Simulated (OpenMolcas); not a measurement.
## Excited-state calculation, with input and output: CH$_{5}$FOSn (part 1 of 3)

System: CH$_{5}$FOSn.
Method: CASPT2/ANO-RCC-VDZ, DKH2 (OpenMolcas 26.06).

Some settings of this run were made unusual or wrong on purpose. The geometry comes from this level: PBE0-D4/def2-TZVP.

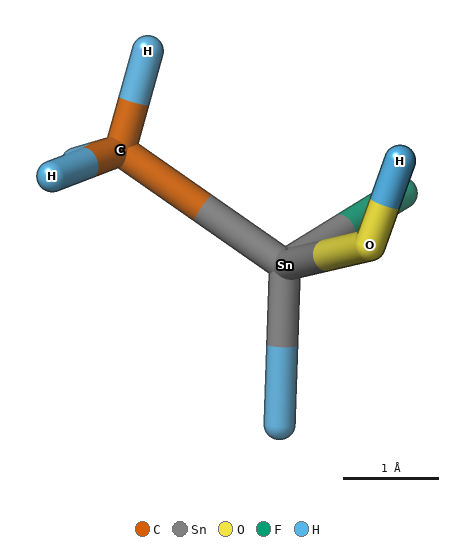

The structure as given in the input (stick view, seen at a tilt). Sticks mark near contacts.

### What the run reported

- outcome: converged
- total energy: −6388.095337 hartree
- CASSCF energy: −6387.689494 hartree
- basis functions: 68
- hardware: 1 thread of Intel Xeon @ 2.50GHz (Skylake/Cascade Lake), 160 GiB of memory available, shared host
- wall time: 20 s
- peak memory: 0.46 GiB

### What went wrong

Some settings of this run were drawn to be unusual or wrong (ipea set to 3.0 (from default)). It converged; results that depend on the unusual settings are not reference values.

### Input
```
* CH5FOSn CASPT2
&GATEWAY
COORD=struct.xyz
BASIS=ANO-RCC-VDZ
GROUP=NoSym
&SEWARD
&RASSCF
FILEORB=$CurrDir/step2.RasOrb
SPIN=1
NACTEL=2 0 0
INACTIVE=38
RAS2=2
CIROOT=3 3 1
ORBLISTING=Nothing
ORBAPPEAR=Compact
&CASPT2
MULTISTATE=all
IPEA=3
```

### File struct.xyz
```
9

C     -0.348000     1.320900    -0.172600
Sn    -0.271200    -0.757400     0.237600
O      1.527400    -1.346400     0.725000
F     -0.613200    -1.596000    -1.464600
H     -1.361700     1.603400    -0.455800
H     -0.043600     1.885400     0.708500
H      0.329800     1.539100    -0.997600
H     -1.308700    -1.477000     1.371800
H      2.177700    -1.218400     0.030600
```

Command:
```bash
export MOLCAS_MEM=1860
pymolcas step15.inp > step15.log
```

### The program's output
```
--- Start Module: gateway ---

                                              &GATEWAY

                       available to each process: 1.9 GB of memory, 1 thread

++    Symmetry information:
      ---------------------

                    Character Table for C1

                             E
                    a        1  x, y, xy, Rz, z, xz, Ry, yz, Rx, I
--

++    Basis set information:
      ----------------------

      Basis set label: C.ANO-RCC...3S2P.

      Electronic valence basis set:
      ------------------
      Associated Effective Charge   6.000000 au
      Associated Actual Charge      6.000000 au
      Nuclear Model: Point charge

      Shell  nPrim  nBasis  Cartesian Spherical Contaminant
         s      14       3        X
         p       9       2        X

      Basis set label: SN.ANO-RCC...6S5P2D.

      Electronic valence basis set:
      ------------------
      Associated Effective Charge  50.000000 au
      Associated Actual Charge     50.000000 au
      Nuclear Model: Point charge

      Shell  nPrim  nBasis  Cartesian Spherical Contaminant
         s      22       6        X
         p      19       5        X
         d      13       2                 X

      Basis set label: O.ANO-RCC...3S2P.

      Electronic valence basis set:
      ------------------
      Associated Effective Charge   8.000000 au
      Associated Actual Charge      8.000000 au
      Nuclear Model: Point charge

      Shell  nPrim  nBasis  Cartesian Spherical Contaminant
         s      14       3        X
         p       9       2        X

      Basis set label: F.ANO-RCC...3S2P.

      Electronic valence basis set:
      ------------------
      Associated Effective Charge   9.000000 au
      Associated Actual Charge      9.000000 au
      Nuclear Model: Point charge

      Shell  nPrim  nBasis  Cartesian Spherical Contaminant
         s      14       3        X
         p       9       2        X

      Basis set label: H.ANO-RCC...2S.

      Electronic valence basis set:
      ------------------
      Associated Effective Charge   1.000000 au
      Associated Actual Charge      1.000000 au
      Nuclear Model: Point charge

      Shell  nPrim  nBasis  Cartesian Spherical Contaminant
         s       8       2        X
--

++    Molecular structure info:
      -------------------------

                    ************************************************
                    **** Cartesian Coordinates / bohr, angstrom ****
                    ************************************************

     Center  Label                x              y              z                     x              y              z
        1      C1              -0.657625       2.496139      -0.326167             -0.348000       1.320900      -0.172600
        2      SN2             -0.512494      -1.431279       0.448999             -0.271200      -0.757400       0.237600
        3      O3               2.886368      -2.544327       1.370051              1.527400      -1.346400       0.725000
        4      F4              -1.158780      -3.016003      -2.767693             -0.613200      -1.596000      -1.464600
        5      H5              -2.573240       3.029987      -0.861337             -1.361700       1.603400      -0.455800
        6      H6              -0.082392       3.562890       1.338871             -0.043600       1.885400       0.708500
        7      H7               0.623232       2.908477      -1.885191              0.329800       1.539100      -0.997600
        8      H8              -2.473085      -2.791125       2.592326             -1.308700      -1.477000       1.371800
        9      H9               4.115257      -2.302442       0.057826              2.177700      -1.218400       0.030600

                    ***************************************
                    *    InterNuclear Distances / bohr    *
                    ***************************************

               1 C1            2 SN2           3 O3            4 F4            5 H5            6 H6
    1 C1       0.000000
    2 SN2      4.005815        0.000000
    3 O3       6.390879        3.693166        0.000000
    4 F4       6.049456        3.643644        5.805741        0.000000
    5 H5       2.059365        5.085916        8.115380        6.495297        0.000000
    6 H6       2.059417        5.091029        6.790626        7.829707        3.365891        0.000000
    7 H7       2.059411        5.056856        6.741770        6.249307        3.358641        3.364630
    8 H8       6.306240        3.207328        5.502599        5.523384        6.769281        6.903627
    9 H9       6.778955        4.725253        1.814005        6.025627        8.603235        7.325534

               7 H7            8 H8            9 H9
    7 H7       0.000000
    8 H8       7.881675        0.000000
    9 H9       6.566828        7.075927        0.000000

                    *******************************************
                    *    InterNuclear Distances / angstrom    *
                    *******************************************

               1 C1            2 SN2           3 O3            4 F4            5 H5            6 H6
    1 C1       0.000000
    2 SN2      2.119786        0.000000
    3 O3       3.381908        1.954339        0.000000
    4 F4       3.201234        1.928134        3.072266        0.000000
    5 H5       1.089769        2.691351        4.294474        3.437163        0.000000
    6 H6       1.089797        2.694056        3.593445        4.143302        1.781153        0.000000
    7 H7       1.089793        2.675973        3.567591        3.306991        1.777317        1.780485
    8 H8       3.337119        1.697245        2.911850        2.922849        3.582149        3.653242
    9 H9       3.587268        2.500496        0.959930        3.188625        4.552636        3.876506

               7 H7            8 H8            9 H9
    7 H7       0.000000
    8 H8       4.170803        0.000000
    9 H9       3.475016        3.744419        0.000000

                    **************************************
                    *    Valence Bond Angles / degree    *
                    **************************************
                          Atom centers                 Phi
                      5 H5       1 C1       6 H6       109.61
                      5 H5       1 C1       7 H7       109.26
                      6 H6       1 C1       7 H7       109.55
--

            Nuclear Potential Energy            419.99883556 au

--- Stop Module: gateway /rc=_RC_ALL_IS_WELL_ ---

--- Start Module: seward ---

                                              &SEWARD

                       available to each process: 1.9 GB of memory, 1 thread

               SEWARD will generate:
                  Multipole Moment integrals up to order  2
                  Kinetic Energy integrals
                  Nuclear Attraction integrals (point charge)
                  One-Electron Hamiltonian integrals
                  Velocity integrals
                  Relativistic Douglas-Kroll-Hess integrals:
                    - Parametrization         : EXP
                    - DKH order of Hamiltonian: 2
                    - DKH order of Properties : 0
                         - multipole moment operators
                         - electric potential operators
                         - contact operators
                  Orbital angular momentum around ( -0.2651  -1.3680   0.1193 )
                  Velocity quadrupole around ( -0.2651  -1.3680   0.1193 )
                  Atomic mean-field integrals
                  Two-Electron Repulsion integrals

                   Integrals are discarded if absolute value <: 1.00E-14
                   Integral cutoff threshold is set to       <: 1.00E-16

            Nuclear Potential Energy            419.99883556 au

      Basis set specifications :
      Symmetry species         a
      Basis functions           68

--- Stop Module: seward /rc=_RC_ALL_IS_WELL_ ---
--- Module seward spent 12 seconds ---

--- Start Module: rasscf ---

                                              &RASSCF

                       available to each process: 1.9 GB of memory, 1 thread

      Header of the ONEINT file:
      --------------------------

      OrdInt status: non-squared

      Cartesian coordinates in angstrom:
      -----------------------------------------------------
      No.  Label        X            Y            Z
      -----------------------------------------------------
       1   C1        -0.34800000   1.32090000  -0.17260000
       2   SN2       -0.27120000  -0.75740000   0.23760000
       3   O3         1.52740000  -1.34640000   0.72500000
       4   F4        -0.61320000  -1.59600000  -1.46460000
       5   H5        -1.36170000   1.60340000  -0.45580000
       6   H6        -0.04360000   1.88540000   0.70850000
       7   H7         0.32980000   1.53910000  -0.99760000
       8   H8        -1.30870000  -1.47700000   1.37180000
       9   H9         2.17770000  -1.21840000   0.03060000
      -----------------------------------------------------
      Nuclear repulsion energy =  419.99883556

++    Wave function specifications:
      -----------------------------

      Number of closed shell electrons          76
      Number of electrons in active shells       2
      Max number of holes in RAS1 space          0
      Max nr of electrons in RAS3 space          0
      Number of inactive orbitals               38
      Number of active orbitals                  2
      Number of secondary orbitals              28
      Spin quantum number                      0.0
      State symmetry                             1
--

++    Orbital specifications:
      -----------------------

      Symmetry species                           1
                                                 a
      Frozen orbitals                            0
      Inactive orbitals                         38
      Active orbitals                            2
      RAS1 orbitals                              0
      RAS2 orbitals                              2
      RAS3 orbitals                              0
      Secondary orbitals                        28
      Deleted orbitals                           0
      Number of basis functions                 68
--

++    CI expansion specifications:
      ----------------------------

      Number of CSFs                             3
      Number of spin combinations                3
      Number of determinants                     4
      Number of root(s) required                 3
      Root chosen for geometry opt.              3
      CI roots used                              1     2     3
      weights                                0.333 0.333 0.333
      highest root included in the CI            3
      max. size of the explicit Hamiltonian      3
--

++    Optimization specifications:
      ----------------------------

      RASSCF algorithm: Conventional
      Maximum number of macro iterations       200
      Maximum number of SX iterations          100
      Threshold for RASSCF energy            1.000E-08
      Threshold for max MO rotation          1.000E-01
      Threshold for max BLB element          1.000E-04
      Level shift parameter                  5.000E-01
      Make Quasi-Newton update
--

      The MO-coefficients are taken from the file:
      step2.RasOrb
      Title: RASSCF average (pseudo-natural) orbitals

      Total molecular charge    0.00

      ************************************************************************************************************************
      *                                            Wave function control section                                             *
      ************************************************************************************************************************

                                         RASSCF iterations: Energy and convergence statistics
                                         ----------------------------------------------------

          iter iter root      energy       change     param      element    value   shift minimum  type update hh:mm:ss
 Nr of preliminary CI iterations:   1
      Total energies have been shifted. Add                -6000.00 au
        1   1    3    0  -387.38554312    0.00E+00  -4.21E-06   37  49 1 -3.60E-06   0.24   0.00    SX    NO    0:00:00
        2   1    3    0  -387.38554312   -3.52E-10   3.43E-06   30  40 1  2.31E-06   0.24   0.00    SX    NO    0:00:00
        3   1    3    0  -387.38554312   -1.06E-10   2.92E-06   30  40 1  1.74E-06   0.24   0.00    SX    NO    0:00:00
        4   1    3    0  -387.38554312   -1.16E-10  -2.85E-06   38  40 1 -1.64E-06   0.24   0.00    SX    NO    0:00:00
      Convergence after  4 iterations
        5   1    3    0  -387.38554312   -2.91E-11  -2.85E-06   38  40 1 -1.42E-06   0.24   0.00    SX    NO    0:00:00

      ************************************************************************************************************************
                                                      Wave function printout:
                       occupation of active orbitals, and spin coupling of open shells (u,d: Spin up or down)
      ************************************************************************************************************************

      Note: transformation to natural orbitals
      has been made, which may change the order of the CSFs.
```
